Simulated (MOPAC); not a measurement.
# Geometry relaxation, with input and output: CH8O3Si2 (part 2 of 2)

The same run, continued: CH8O3Si2, SMILES C[SiH](O)[SiH](O)O; PM7, closed shell, dispersion built in, COSMO solvent water (MOPAC 23.2.5). The geometry: force field.

Geometry of the input (Å):
```
C  -1.2376  -1.1339  1.0328
Si -0.6996  0.6570  0.7002
O  -0.0250  1.3890  2.0177
Si 0.8743  0.5513  -1.0643
O  0.3126  -0.3360  -2.3642
O  2.2203  -0.2023  -0.5380
H  -1.7031  -1.5775  0.1268
H  -1.9636  -1.1793  1.8105
H  -0.3696  -1.7071  1.3088
H  -1.8756  1.4359  0.2217
H  0.8734  1.0153  2.3121
H  1.2075  1.9319  -1.5369
H  -0.2288  0.1462  -2.9696
H  2.5410  -0.9765  -1.0501
```

Trajectory as extended XYZ, continued
```
14
Properties=species:S:1:pos:R:3:forces:R:3 step=3 energy=-10.81541
C    -1.2308   -1.0973    1.0360    0.1637  -0.0933  -0.2973
Si   -0.6720    0.6444    0.6425    0.0045  -0.3098  -0.0335
O    -0.0234    1.3381    1.9398    0.3160  -0.0440   0.2460
Si    0.8575    0.5559   -1.0249    0.0390  -0.5433  -0.2712
O     0.3045   -0.2837   -2.3021    0.2140   0.1962   0.6193
O     2.2078   -0.1962   -0.5565   -0.2440   0.1118  -0.1111
H    -1.6992   -1.5861    0.1546   -0.0103  -0.0440   0.0656
H    -1.9712   -1.1737    1.8473   -0.0159   0.1800   0.0889
H    -0.3659   -1.7314    1.3300   -0.0970  -0.0104   0.0464
H    -1.8607    1.4258    0.2778    0.1256   0.0425   0.0385
H     0.8463    1.0455    2.3264   -0.3397   0.2012   0.0716
H     1.2015    1.8891   -1.4842    0.1001   0.3503   0.0168
H    -0.2294    0.0986   -2.9957   -0.3212  -0.0258  -0.5849
H     2.5555   -0.9933   -1.0109    0.0651  -0.0112   0.1048
14
Properties=species:S:1:pos:R:3:forces:R:3 step=7 energy=-10.88177
C    -1.2253   -1.1082    1.0250    0.1716   0.2302   0.3198
Si   -0.6484    0.6266    0.6318    0.2541  -0.0355   0.4856
O    -0.0170    1.3367    1.9524   -0.2629  -0.0524  -0.2445
Si    0.8556    0.5460   -1.0516   -0.1903   0.0170  -0.3200
O     0.2832   -0.2594   -2.3252    0.2337  -0.0455   0.3928
O     2.1890   -0.1849   -0.5536    0.1148  -0.0587  -0.1230
H    -1.7041   -1.6085    0.1798   -0.1303  -0.2089  -0.2516
H    -1.9674   -1.1099    1.8493    0.0188   0.0476  -0.0123
H    -0.3809   -1.7448    1.3648   -0.0581  -0.0335  -0.0328
H    -1.8293    1.4329    0.3092    0.0658   0.0289  -0.0529
H     0.8046    1.1010    2.4170   -0.0535  -0.0751  -0.0425
H     1.2122    1.9259   -1.4190    0.0180  -0.0499  -0.0263
H    -0.2311    0.0366   -3.0772   -0.0933   0.1581  -0.1583
H     2.5732   -1.0110   -0.9129   -0.0884   0.0776   0.0659
14
Properties=species:S:1:pos:R:3:forces:R:3 step=10 energy=-10.89418
C    -1.2253   -1.1032    1.0265    0.0651  -0.0415   0.1047
Si   -0.6418    0.6233    0.6440    0.0614   0.0201   0.0462
O    -0.0262    1.3383    1.9540   -0.0354  -0.0133   0.0048
Si    0.8525    0.5484   -1.0585   -0.0253  -0.0376  -0.0154
O     0.2869   -0.2638   -2.3185   -0.0358  -0.0074  -0.0108
O     2.1908   -0.1833   -0.5659    0.0702   0.0995  -0.0440
H    -1.7057   -1.6139    0.1718   -0.0230  -0.0260  -0.0319
H    -1.9698   -1.1022    1.8466   -0.0007   0.0222   0.0073
H    -0.3864   -1.7513    1.3587   -0.0563  -0.0156  -0.0010
H    -1.8197    1.4327    0.2997    0.1080  -0.0127  -0.0201
H     0.7982    1.0961    2.4196   -0.0984  -0.0152  -0.0160
H     1.2153    1.9234   -1.4232    0.0140   0.0082  -0.0418
H    -0.2286    0.0444   -3.0811    0.0335   0.0383   0.0162
H     2.5703   -1.0143   -0.8979   -0.0773  -0.0190   0.0019
14
Properties=species:S:1:pos:R:3:forces:R:3 step=13 energy=-10.91377
C    -1.2285   -1.1048    1.0419    0.0112   0.0052  -0.0867
Si   -0.6120    0.6139    0.6507   -0.0283  -0.1259  -0.0170
O    -0.0586    1.3336    1.9819    0.1222  -0.0433   0.0196
Si    0.8497    0.5400   -1.0710    0.1298   0.1917  -0.0095
O     0.2736   -0.2659   -2.3294   -0.0547  -0.0351   0.0759
O     2.2129   -0.1478   -0.6109    0.3413  -0.2477  -0.0733
H    -1.7155   -1.6191    0.1879   -0.0138   0.0606   0.0339
H    -1.9807   -1.0512    1.8514   -0.0143  -0.0633   0.0489
H    -0.4211   -1.7859    1.3774   -0.0057   0.0477   0.0574
H    -1.7561    1.4361    0.2554   -0.0661   0.0372  -0.0240
H     0.7488    1.0908    2.4809   -0.1130   0.0177  -0.0351
H     1.2294    1.9145   -1.4504   -0.0912  -0.0777   0.0220
H    -0.2095    0.0649   -3.0995   -0.0221   0.0300  -0.0877
H     2.5411   -1.0505   -0.8201   -0.1953   0.2029   0.0757
14
Properties=species:S:1:pos:R:3:forces:R:3 step=16 energy=-10.93893
C    -1.2421   -1.1074    1.0641   -0.1403   0.0887   0.0944
Si   -0.5916    0.5847    0.6461    0.0590   0.0983   0.0195
O    -0.0967    1.3167    1.9908    0.1208   0.0617   0.0313
Si    0.8734    0.5477   -1.0747    0.1273  -0.0851   0.0277
O     0.2282   -0.2574   -2.3028   -0.1253   0.0266  -0.0771
O     2.2858   -0.1169   -0.7117   -0.0146  -0.0781  -0.0897
H    -1.7374   -1.6091    0.2135   -0.0450  -0.0686  -0.0096
H    -1.9982   -1.0107    1.8764    0.0194  -0.0645  -0.0886
H    -0.4736   -1.8047    1.4458    0.0806   0.0269  -0.0382
H    -1.6837    1.4468    0.1795   -0.1147  -0.0567   0.0343
H     0.6615    1.0831    2.5590   -0.0603  -0.0498  -0.0924
H     1.2308    1.9062   -1.4808   -0.0276   0.1495   0.0297
H    -0.1750    0.0966   -3.1188    0.0907  -0.0497   0.0736
H     2.4677   -1.0757   -0.6642    0.0300   0.0007   0.0850
14
Properties=species:S:1:pos:R:3:forces:R:3 step=20 energy=-10.95610
C    -1.2516   -1.1082    1.0586    0.0194   0.0370  -0.0166
Si   -0.6004    0.5897    0.6413   -0.0355  -0.0228   0.0107
O    -0.0863    1.3280    1.9745    0.0934   0.0239   0.0457
Si    0.8882    0.5479   -1.0669   -0.0441   0.0077   0.0032
O     0.2097   -0.2514   -2.2810   -0.0509   0.0032  -0.0156
O     2.3025   -0.1279   -0.7467    0.0066  -0.0394   0.0021
H    -1.7428   -1.6251    0.2116    0.0046   0.0148   0.0031
H    -2.0054   -1.0442    1.8692   -0.0092   0.0194  -0.0179
H    -0.4578   -1.7847    1.4263    0.0508  -0.0354   0.0031
H    -1.7188    1.4292    0.2002   -0.0547  -0.0106  -0.0111
H     0.6611    1.0665    2.5436   -0.0280  -0.0236  -0.0239
H     1.2168    1.9352   -1.4327    0.0027  -0.0745   0.0012
H    -0.1629    0.0835   -3.1112    0.0664   0.0249  -0.0137
H     2.4684   -1.0779   -0.5753   -0.0217   0.0756   0.0297
14
Properties=species:S:1:pos:R:3:forces:R:3 step=23 energy=-10.96118
C    -1.2498   -1.1077    1.0553    0.0162  -0.0090   0.0078
Si   -0.6048    0.5916    0.6413   -0.0091   0.0013   0.0083
O    -0.0786    1.3329    1.9710    0.0221  -0.0112  -0.0159
Si    0.8876    0.5453   -1.0635   -0.0464  -0.0106  -0.0029
O     0.2037   -0.2501   -2.2773   -0.0409  -0.0029  -0.0088
O     2.3055   -0.1293   -0.7517   -0.0498   0.0159   0.0113
H    -1.7425   -1.6254    0.2092    0.0193   0.0191  -0.0081
H    -2.0075   -1.0503    1.8634    0.0192   0.0188  -0.0063
H    -0.4505   -1.7835    1.4185    0.0060  -0.0107   0.0046
H    -1.7319    1.4224    0.2007   -0.0148  -0.0077   0.0073
H     0.6625    1.0560    2.5392    0.0006  -0.0174   0.0142
H     1.2148    1.9309   -1.4258    0.0158  -0.0254  -0.0172
H    -0.1521    0.0874   -3.1131    0.0599   0.0220  -0.0277
H     2.4675   -1.0713   -0.5485    0.0018   0.0177   0.0334
14
Properties=species:S:1:pos:R:3:forces:R:3 step=26 energy=-10.96532
C    -1.2440   -1.1086    1.0541   -0.0047   0.0023   0.0083
Si   -0.6056    0.5919    0.6416    0.0088   0.0187   0.0005
O    -0.0688    1.3330    1.9663    0.0056   0.0116  -0.0056
Si    0.8809    0.5429   -1.0642   -0.0029  -0.0019  -0.0121
O     0.1972   -0.2492   -2.2802   -0.0504   0.0120  -0.0063
O     2.2978   -0.1273   -0.7431   -0.0153   0.0045  -0.0018
H    -1.7364   -1.6203    0.2044    0.0111  -0.0098   0.0003
H    -2.0030   -1.0448    1.8602    0.0085  -0.0127   0.0076
H    -0.4474   -1.7870    1.4186   -0.0019   0.0029  -0.0019
H    -1.7377    1.4187    0.2045   -0.0035  -0.0069   0.0206
H     0.6609    1.0469    2.5442    0.0001  -0.0263   0.0016
H     1.2208    1.9230   -1.4318   -0.0037   0.0046  -0.0171
H    -0.1274    0.0950   -3.1271    0.0589  -0.0009  -0.0316
H     2.4681   -1.0635   -0.5272   -0.0106   0.0020   0.0376
14
Properties=species:S:1:pos:R:3:forces:R:3 step=29 energy=-10.97124
C    -1.2415   -1.1091    1.0542    0.0029  -0.0035   0.0148
Si   -0.6053    0.5926    0.6408   -0.0106   0.0016  -0.0042
O    -0.0634    1.3345    1.9630    0.0218  -0.0045   0.0058
Si    0.8799    0.5425   -1.0667   -0.0246   0.0021  -0.0036
O     0.1839   -0.2449   -2.2793   -0.0349   0.0246  -0.0069
O     2.2952   -0.1277   -0.7385   -0.0189  -0.0025  -0.0176
H    -1.7304   -1.6231    0.2040   -0.0007  -0.0026  -0.0019
H    -1.9994   -1.0492    1.8617    0.0025  -0.0014  -0.0033
H    -0.4453   -1.7870    1.4188    0.0200  -0.0008   0.0018
H    -1.7420    1.4160    0.2120   -0.0056   0.0056   0.0091
H     0.6571    1.0340    2.5465   -0.0048  -0.0122   0.0050
H     1.2223    1.9209   -1.4402   -0.0009  -0.0045  -0.0099
H    -0.0918    0.0946   -3.1462    0.0675  -0.0142  -0.0173
H     2.4642   -1.0595   -0.5023   -0.0137   0.0123   0.0281
14
Properties=species:S:1:pos:R:3:forces:R:3 step=33 energy=-10.98791
C    -1.2336   -1.1112    1.0561    0.0046   0.0068   0.0018
Si   -0.6076    0.5945    0.6396   -0.0131  -0.0127  -0.0006
O    -0.0521    1.3332    1.9576   -0.0006   0.0013   0.0087
Si    0.8741    0.5435   -1.0694   -0.0365   0.0100  -0.0154
O     0.1544   -0.2310   -2.2757   -0.0431   0.0339  -0.0124
O     2.2861   -0.1317   -0.7386    0.0022  -0.0015  -0.0107
H    -1.7184   -1.6307    0.2065    0.0064  -0.0016   0.0032
H    -1.9940   -1.0550    1.8615    0.0128  -0.0060   0.0015
H    -0.4302   -1.7816    1.4219   -0.0058   0.0103   0.0003
H    -1.7476    1.4200    0.2237   -0.0030  -0.0021   0.0086
H     0.6477    1.0127    2.5545    0.0116  -0.0132   0.0073
H     1.2272    1.9166   -1.4509    0.0036   0.0003   0.0007
H     0.0235    0.0712   -3.1905    0.0696  -0.0307  -0.0079
H     2.4506   -1.0489   -0.4509   -0.0087   0.0053   0.0149
14
Properties=species:S:1:pos:R:3:forces:R:3 step=36 energy=-10.99499
C    -1.2299   -1.1112    1.0578    0.0161   0.0064   0.0030
Si   -0.6091    0.5952    0.6393    0.0122  -0.0096   0.0218
O    -0.0496    1.3316    1.9583   -0.0104  -0.0091  -0.0208
Si    0.8704    0.5440   -1.0717   -0.0133  -0.0023   0.0179
O     0.1372   -0.2177   -2.2763   -0.0444   0.0098   0.0391
O     2.2817   -0.1349   -0.7408   -0.0162  -0.0079  -0.0107
H    -1.7112   -1.6356    0.2097    0.0006  -0.0040  -0.0024
H    -1.9885   -1.0590    1.8642   -0.0080   0.0018   0.0087
H    -0.4226   -1.7750    1.4261    0.0061  -0.0076  -0.0002
H    -1.7485    1.4214    0.2289   -0.0278   0.0121   0.0011
H     0.6467    1.0051    2.5557    0.0163  -0.0122   0.0090
H     1.2312    1.9144   -1.4504    0.0132   0.0253  -0.0049
H     0.0999    0.0389   -3.2111    0.0652  -0.0187  -0.0650
H     2.4431   -1.0458   -0.4311   -0.0097   0.0159   0.0033
14
Properties=species:S:1:pos:R:3:forces:R:3 step=39 energy=-11.00638
C    -1.2236   -1.1114    1.0606    0.0139  -0.0075   0.0034
Si   -0.6119    0.5968    0.6395   -0.0079  -0.0005   0.0070
O    -0.0461    1.3287    1.9578    0.0001  -0.0027  -0.0135
Si    0.8642    0.5451   -1.0731   -0.0161   0.0250  -0.0026
O     0.1137   -0.1968   -2.2787   -0.0021   0.0493  -0.1568
O     2.2723   -0.1409   -0.7423   -0.0059   0.0266  -0.0207
H    -1.7006   -1.6425    0.2140   -0.0013   0.0020   0.0062
H    -1.9810   -1.0642    1.8685   -0.0102   0.0037   0.0011
H    -0.4095   -1.7667    1.4299    0.0027  -0.0170   0.0007
H    -1.7534    1.4248    0.2362   -0.0203   0.0007   0.0070
H     0.6498    0.9966    2.5535    0.0107  -0.0067   0.0054
H     1.2387    1.9143   -1.4466    0.0143   0.0108   0.0010
H     0.2145   -0.0174   -3.2375    0.0328  -0.0632   0.1531
H     2.4343   -1.0421   -0.4122   -0.0106  -0.0205   0.0088
14
Properties=species:S:1:pos:R:3:forces:R:3 step=42 energy=-11.01328
C    -1.2199   -1.1111    1.0644    0.0197  -0.0244   0.0005
Si   -0.6160    0.5983    0.6406   -0.0033   0.0011   0.0051
O    -0.0461    1.3256    1.9596    0.0149   0.0015  -0.0104
Si    0.8587    0.5467   -1.0734    0.0145   0.0237   0.0047
O     0.1034   -0.1771   -2.2871    0.0086   0.0175  -0.0281
O     2.2645   -0.1463   -0.7483    0.0081  -0.0008   0.0063
H    -1.6945   -1.6468    0.2196   -0.0062  -0.0008   0.0055
H    -1.9755   -1.0680    1.8741   -0.0129   0.0054   0.0018
H    -0.3999   -1.7606    1.4331   -0.0061  -0.0174   0.0008
H    -1.7595    1.4264    0.2428   -0.0193  -0.0033   0.0092
H     0.6589    0.9954    2.5475   -0.0051  -0.0005  -0.0091
H     1.2459    1.9156   -1.4350    0.0115   0.0165  -0.0049
H     0.2981   -0.0780   -3.2383    0.0103  -0.0336   0.0302
H     2.4288   -1.0435   -0.4050   -0.0347   0.0152  -0.0115
14
Properties=species:S:1:pos:R:3:forces:R:3 step=46 energy=-11.01699
C    -1.2176   -1.1136    1.0683    0.0058  -0.0080  -0.0001
Si   -0.6206    0.5977    0.6405    0.0083  -0.0016  -0.0028
O    -0.0439    1.3248    1.9565    0.0178   0.0096  -0.0018
Si    0.8572    0.5515   -1.0732   -0.0021   0.0199  -0.0012
O     0.0976   -0.1601   -2.2915    0.0241  -0.0063  -0.0030
O     2.2594   -0.1504   -0.7503    0.0014   0.0218   0.0074
H    -1.6924   -1.6506    0.2248   -0.0097  -0.0077   0.0006
H    -1.9730   -1.0696    1.8788   -0.0038  -0.0001  -0.0029
H    -0.3970   -1.7624    1.4368   -0.0047  -0.0055  -0.0016
H    -1.7682    1.4259    0.2529   -0.0097  -0.0168   0.0035
H     0.6662    0.9949    2.5384   -0.0047  -0.0007  -0.0009
H     1.2524    1.9203   -1.4287    0.0133   0.0057   0.0007
H     0.3543   -0.1315   -3.2322   -0.0042  -0.0108   0.0096
H     2.4191   -1.0480   -0.4076   -0.0319   0.0006  -0.0075
14
Properties=species:S:1:pos:R:3:forces:R:3 step=49 energy=-11.01741
C    -1.2186   -1.1164    1.0682    0.0003  -0.0029  -0.0021
Si   -0.6209    0.5958    0.6402   -0.0028  -0.0041   0.0038
O    -0.0356    1.3266    1.9508   -0.0013  -0.0033   0.0010
Si    0.8559    0.5592   -1.0737   -0.0012   0.0033  -0.0060
O     0.0987   -0.1576   -2.2901    0.0097   0.0003   0.0168
O     2.2550   -0.1468   -0.7442    0.0013   0.0023   0.0050
H    -1.6969   -1.6529    0.2258   -0.0007   0.0061   0.0006
H    -1.9743   -1.0683    1.8784    0.0019  -0.0055   0.0007
H    -0.4020   -1.7701    1.4356    0.0042   0.0063  -0.0007
H    -1.7768    1.4155    0.2611   -0.0046   0.0001  -0.0028
H     0.6692    0.9916    2.5360   -0.0020  -0.0008   0.0026
H     1.2615    1.9251   -1.4292   -0.0057  -0.0003  -0.0006
H     0.3703   -0.1595   -3.2255    0.0047  -0.0006  -0.0185
H     2.4019   -1.0545   -0.4214   -0.0038  -0.0010   0.0002
```

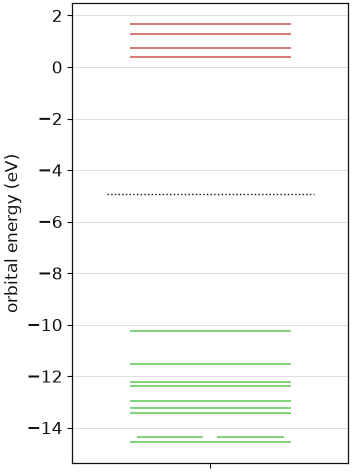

Figure 1. Orbital energies near the frontier; the dotted line parts filled from empty levels, and levels within 0.02 eV of each other stand side by side. Highest filled −10.24 eV, lowest empty 0.39 eV, 10.63 eV apart.

Results in brief

```json
{"quantity": "outcome", "value": "converged"}
{"quantity": "heat of formation", "value": "−254.07 kcal/mol"}
{"quantity": "basis functions", "value": "42"}
{"quantity": "largest force", "value": "0.019 eV/Å"}
{"quantity": "HOMO", "value": "−10.24 eV"}
{"quantity": "LUMO", "value": "0.39 eV"}
{"quantity": "dipole moment", "value": "2.75 D"}
{"quantity": "wall time", "value": "0.75 s"}
{"quantity": "peak memory", "value": "0.074 GiB"}
```

Remarks

Settings noted for this run: keyword. MOPAC's energies along a path are heats of formation.

Hardware: one thread of Arm Neoverse N1. The host was shared with other jobs.
